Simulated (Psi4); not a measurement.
# Single-point calculation of CH₅FOSn

System: CH₅FOSn.
Method: PBE/def2-SVP, RKS, dispersion D3(BJ), core potentials def2 (Psi4 1.11).

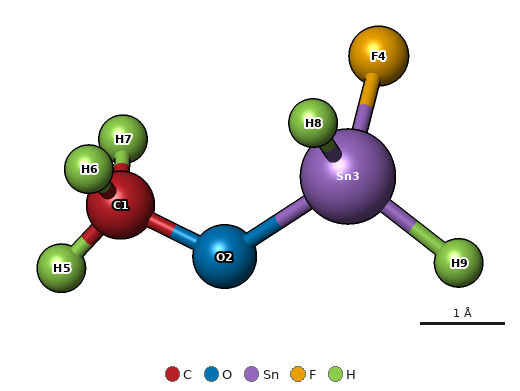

*The structure (ball-and-stick view, seen at a tilt; atoms are numbered from 1 in the order of the input). Sticks mark near contacts.*

Input file (calc.inp):
```
memory 1600 MB

molecule geom {
  0 1
  C      0.291039     1.442511    -0.022309
  O      0.640539     0.151411    -0.466209
  Sn    -0.626961    -1.318789    -0.336209
  F     -0.924861    -1.559789     1.548091
  H      1.085839     2.130111    -0.323509
  H     -0.648061     1.801311    -0.465809
  H      0.194639     1.487811     1.068491
  H     -1.916000    -0.924300    -0.859900
  H      0.172439    -2.699489    -0.898809
  symmetry c1
}


energy("pbe-d3(bj)/def2-SVP")
```

Launched with:
```bash
psi4 -n 1 calc.inp calc.out
```

Output:
```
Psi4 1.11 release

   => Loading Basis Set <=

    Name: DEF2-SVP
    Role: ORBITAL
    Keyword: BASIS

    !!!  WARNING: ECP capability is in beta. Please check occupations closely.  !!!

   => PBE-D3(BJ): Empirical Dispersion <=

        s6 =       1.000000
        s8 =       0.787500
        a1 =       0.428900
        a2 =       4.440700

         ---------------------------------------------------------
                                   SCF
                              RKS Reference
                        1 Threads,   1525 MiB Core
         ---------------------------------------------------------

  ==> Geometry <==

    Molecular point group: c1
    Full point group: C1

    Geometry (in Angstrom), charge = 0, multiplicity = 1:

       Center              X                  Y                   Z               Mass
    ------------   -----------------  -----------------  -----------------  -----------------
         C            0.757070093992     2.409260742869     0.094693230550    12.000000000000
         O            1.106570093992     1.118160742869    -0.349206769450    15.994914619570
         SN          -0.160929906008    -0.352039257131    -0.219206769450   119.902201630000
         F           -0.458829906008    -0.593039257131     1.665093230550    18.998403162730
         H            1.551870093992     3.096860742869    -0.206506769450     1.007825032230
         H           -0.182029906008     2.768060742869    -0.348806769450     1.007825032230
         H            0.660670093992     2.454560742869     1.185493230550     1.007825032230
         H           -1.449968906008     0.042449742869    -0.742897769450     1.007825032230
         H            0.638470093992    -1.732739257131    -0.781806769450     1.007825032230

  Running in c1 symmetry.

  Rotational constants: A =      0.23162  B =      0.09497  C =      0.07343 [cm^-1]
  Rotational constants: A =   6943.68493  B =   2847.13221  C =   2201.43463 [MHz]
  Nuclear repulsion =  218.325171958144381

  Charge       = 0
  Multiplicity = 1
  Electrons    = 50
  Nalpha       = 25
  Nbeta        = 25

  ==> Algorithm <==

  SCF Algorithm Type is DF.
  DIIS enabled.
  MOM disabled.
  Fractional occupation disabled.
  Guess Type is SAD.
  Energy threshold   = 1.00e-06
  Density threshold  = 1.00e-06
  Integral threshold = 1.00e-12

  ==> Primary Basis <==

  Basis Set: DEF2-SVP
    Blend: DEF2-SVP
    Number of shells: 43
    Number of basis functions: 93
    Number of Cartesian functions: 98
    Spherical Harmonics?: true
    Max angular momentum: 2

  Core potential: DEF2-SVP
    Number of shells: 4
    Number of ECP primitives: 18
    Number of ECP core electrons: 28
    Max angular momentum: 3

  ==> DFT Potential <==

   => LibXC <=

    Version 7.1.2

   => Composite Functional: PBE-D3BJ2B <=

    PBE GGA Exchange-Correlation Functional

    Deriv               =              1
    GGA                 =           TRUE
    Meta                =          FALSE

    Exchange Hybrid     =          FALSE
    MP2 Hybrid          =          FALSE

   => Exchange Functionals <=

    1.0000     XC_GGA_X_PBE

   => Correlation Functionals <=

    1.0000     XC_GGA_C_PBE

   => LibXC Density Thresholds  <==

    XC_GGA_C_PBE:  1.00E-12
    XC_GGA_X_PBE:  1.00E-15

   => Molecular Quadrature <=

    Radial Scheme          =       TREUTLER
    Pruning Scheme         =           NONE
    Nuclear Scheme         =       TREUTLER

    Blocking Scheme        =         OCTREE
    BS radius alpha        =              1
    Pruning alpha          =              1
    Radial Points          =             75
    Spherical Points       =            302
    Total Points           =         194521
    Total Blocks           =           1513
    Max Points             =            256
    Max Functions          =             92
    Weights Tolerance      =       1.00E-15

   => Loading Basis Set <=

    Name: (DEF2-SVP AUX)
    Role: JKFIT
    Keyword: DF_BASIS_SCF

  ==> Integral Setup <==

  DFHelper Memory: AOs need 0.038 GiB; user supplied 0.727 GiB.
  SCF_SUBTYPE=INCORE selected. In-core MEM_DF algorithm will be used.
  Using in-core AOs.

  ==> MemDFJK: Density-Fitted J/K Matrices <==

    J tasked:                   Yes
    K tasked:                    No
    wK tasked:                   No
    Memory [MiB]:               744
    Algorithm:                 Core
    Schwarz Cutoff:           1E-12
    Mask sparsity (%):       2.3355
    Fitting Condition:        1E-10

   => Auxiliary Basis Set <=

  Basis Set: (DEF2-SVP AUX)
    Blend: DEF2-UNIVERSAL-JKFIT
    Number of shells: 151
    Number of basis functions: 537
    Number of Cartesian functions: 684
    Spherical Harmonics?: true
    Max angular momentum: 5

  Cached 100.0% of DFT collocation blocks in 0.390 [GiB].

  Minimum eigenvalue in the overlap matrix is 1.1611572674E-02.
  Reciprocal condition number of the overlap matrix is 2.2490009146E-03.
    Using symmetric orthogonalization.

  ==> Pre-Iterations <==

  SCF Guess: Superposition of Atomic Densities via on-the-fly atomic UHF (no occupation information).

   -------------------------
    Irrep   Nso     Nmo
   -------------------------
     A         93      93
   -------------------------
    Total      93      93
   -------------------------

  ==> Iterations <==

                           Total Energy        Delta E     RMS |[F,P]|

   @DF-RKS iter SAD:  -428.55311603707719   -4.28553e+02   0.00000e+00
   @DF-RKS iter   1:  -429.70928285621028   -1.15617e+00   9.21595e-03 DIIS/ADIIS
   @DF-RKS iter   2:  -427.44144884820747    2.26783e+00   2.35552e-02 DIIS/ADIIS
   @DF-RKS iter   3:  -429.95030286188484   -2.50885e+00   5.12760e-03 DIIS/ADIIS
   @DF-RKS iter   4:  -430.01878742492352   -6.84846e-02   2.97985e-03 DIIS/ADIIS
   @DF-RKS iter   5:  -430.04356657140016   -2.47791e-02   1.00724e-03 DIIS/ADIIS
   @DF-RKS iter   6:  -430.04663765626168   -3.07108e-03   2.76979e-04 DIIS/ADIIS
   @DF-RKS iter   7:  -430.04696376415450   -3.26108e-04   6.56197e-05 DIIS
   @DF-RKS iter   8:  -430.04697955585078   -1.57917e-05   1.33974e-05 DIIS
   @DF-RKS iter   9:  -430.04698036874504   -8.12894e-07   3.02886e-06 DIIS
   @DF-RKS iter  10:  -430.04698040821427   -3.94692e-08   5.41996e-07 DIIS
  Energy and wave function converged.

  ==> Post-Iterations <==

   Electrons on quadrature grid:
      Ntotal   =   50.0000345642 ; deviation = 3.456e-05

    Orbital Energies [Eh]
    ---------------------

    Doubly Occupied:

       1A    -24.201814     2A    -18.748387     3A     -9.937280
       4A     -4.923286     5A     -3.305681     6A     -3.305063
       7A     -3.303273     8A     -1.021675     9A     -0.986456
      10A     -0.974176    11A     -0.967948    12A     -0.967346
      13A     -0.937150    14A     -0.874524    15A     -0.596702
      16A     -0.495257    17A     -0.398631    18A     -0.391787
      19A     -0.385412    20A     -0.342093    21A     -0.331621
      22A     -0.301108    23A     -0.285564    24A     -0.246012
      25A     -0.225866

    Virtual:

      26A     -0.032231    27A     -0.026336    28A      0.001074
      29A      0.055379    30A      0.098619    31A      0.107512
      32A      0.117532    33A      0.122375    34A      0.165809
      35A      0.180064    36A      0.239693    37A      0.257037
      38A      0.300490    39A      0.344741    40A      0.409197
      41A      0.421642    42A      0.436945    43A      0.449473
      44A      0.516215    45A      0.562754    46A      0.607808
      47A      0.615101    48A      0.621060    49A      0.674491
      50A      0.725536    51A      0.788060    52A      0.941506
      53A      0.961142    54A      1.091495    55A      1.172049
      56A      1.180517    57A      1.212823    58A      1.254232
      59A      1.335068    60A      1.347348    61A      1.444551
      62A      1.461581    63A      1.491385    64A      1.545417
      65A      1.601939    66A      1.662545    67A      1.664205
      68A      1.693853    69A      1.738881    70A      1.769064
      71A      1.807443    72A      1.814698    73A      1.876930
      74A      2.141256    75A      2.250677    76A      2.266310
      77A      2.563978    78A      2.583455    79A      2.604659
      80A      2.749079    81A      2.823023    82A      2.941148
      83A      2.957169    84A      3.029805    85A      3.033642
      86A      3.048978    87A      3.057231    88A      3.140930
      89A      3.255390    90A     14.718781    91A     14.961665
      92A     15.254969    93A     51.780544

    Final Occupation by Irrep:
              A
    DOCC [    25 ]
    NA   [    25 ]
    NB   [    25 ]

  @DF-RKS Final Energy:  -430.04698040821427

   => Energetics <=

    Nuclear Repulsion Energy =            218.3251719581443808
    One-Electron Energy =               -1108.5615913910651216
    Two-Electron Energy =                 504.4340379280665161
    DFT Exchange-Correlation Energy =     -44.2391848057545189
    Empirical Dispersion Energy =          -0.0054140976055850
    VV10 Nonlocal Energy =                  0.0000000000000000
    Total Energy =                       -430.0469804082142673

Computation Completed

Properties will be evaluated at   0.000000,   0.000000,   0.000000 [a0]

Properties computed using the SCF density matrix

 Multipole Moments:

 ------------------------------------------------------------------------------------
     Multipole            Electronic (a.u.)      Nuclear  (a.u.)        Total (a.u.)
 ------------------------------------------------------------------------------------

 L = 1.  Multiply by 2.5417464519 to convert [e a0] to [Debye]
 Dipole X            :        -13.5800948           13.1223824           -0.4577125
 Dipole Y            :        -31.9027168           32.0267498            0.1240330
 Dipole Z            :        -14.1176489           13.3098523           -0.8077966
 Magnitude           :                                                    0.9367071

 ------------------------------------------------------------------------------------

	total time  =         11 seconds =       0.18 minutes

    Psi4 run time: 0:00:10.75
```

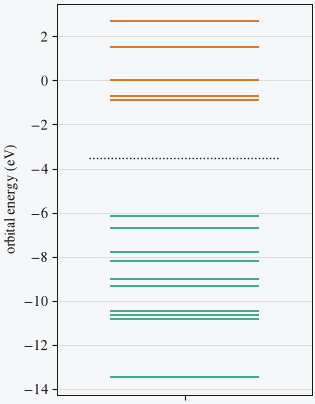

*Orbital energies near the frontier; the dotted line parts filled from empty levels, and levels within 0.02 eV of each other stand side by side.*

Highest filled −6.15 eV, lowest empty −0.88 eV, 5.27 eV apart.

Results in brief:

```tsv
quantity	value
outcome	converged
total energy	−430.046980 hartree
dispersion energy	−0.005414 hartree
basis functions	93
HOMO	−6.15 eV
LUMO	−0.88 eV
dipole moment	2.38 D
hardware	1 thread of Intel Xeon @ 2.50GHz (Skylake/Cascade Lake), 176 GiB of memory available, shared host
wall time	13 s
peak memory	0.67 GiB
```
